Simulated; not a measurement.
# How methods differ on C2H2 (acetylene)

C2H2: 4 atoms, total charge 0, spin state singlet. As SMILES, `C#C`. The shape was relaxed beforehand at r2SCAN/def2-SVP.

Quantity: the adiabatic ionisation energy (to the doublet cation, shapes relaxed at r2SCAN/def2-SVP, no zero-point term), in eV. The values are calculated.

| level | kind | program | value (eV) | less CCSD(T)/def2-TZVPP | CPU time (all runs) |
| --- | --- | --- | --- | --- | --- |
| HF/def2-TZVPP | Hartree–Fock | unnamed code | 9.80 | -1.49 | 2.2 s |
| SVWN5/def2-TZVPP | LDA | unnamed code | 11.60 | +0.31 | 3.8 s |
| PBE/def2-TZVPP | GGA | unnamed code | 11.25 | -0.04 | 8.8 s |
| r2SCAN/def2-TZVPP | meta-GGA | unnamed code | 11.13 | -0.16 | 8.6 s |
| B3LYP/def2-TZVPP | global hybrid | unnamed code | 11.26 | -0.03 | 9.9 s |
| CAM-B3LYP/def2-TZVPP | range-separated hybrid | unnamed code | 11.26 | -0.03 | 11 s |
| B2PLYP/def2-TZVPP | double hybrid | unnamed code | 11.27 | -0.02 | 26 s |
| MP2/def2-TZVPP | perturbation theory | unnamed code | 11.47 | +0.18 | 2 s |
| CCSD(T)/def2-TZVPP | coupled cluster or CI | unnamed code | 11.29 | 0.00 | 5.5 s |

CCSD(T)/def2-TZVPP is the highest level here, not the true value. The values span 9.80 to 11.60 eV. CPU times are rough (shared hosts): they show what a rung costs within a factor of a few.

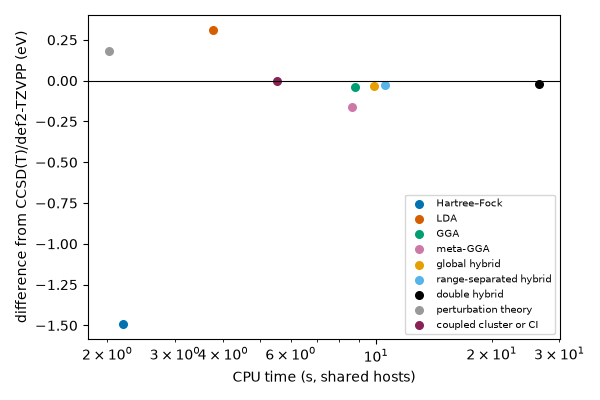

Difference from CCSD(T)/def2-TZVPP against processor time, one point a level.

Hardware used for the timed runs behind this: one thread of Arm Neoverse V1. The machines were shared with other jobs. The program was a development build.
